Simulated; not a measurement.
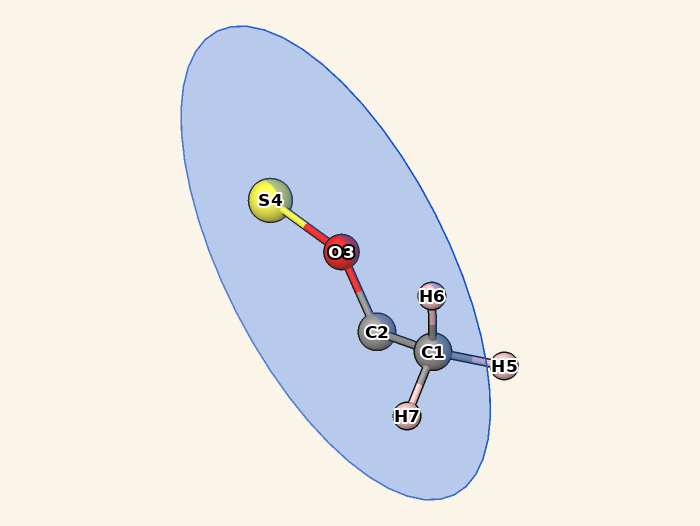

A disc through the centre of mass is drawn in. Distant atoms are faded towards the background colour. The species has charge −1 and is a spin singlet. The geometry was computed by an optimisation with PBE0-D4/def2-TZVPD. No frequency run is at hand to confirm it as a minimum.

Question: Is the plane of the disc a mirror plane of the structure?

Answer: Yes. The reflection leaves C1, C2, O3, S4, H6 in place and moves H5 ↔ H7. The point group is Cs.

A run of the PBE0-D4/def2-TZVPD calculation behind this (7 atoms in its input) took 37 s of wall time on 2 threads of Intel Xeon Platinum 8259CL. The host was shared with other jobs. The program was a development build.
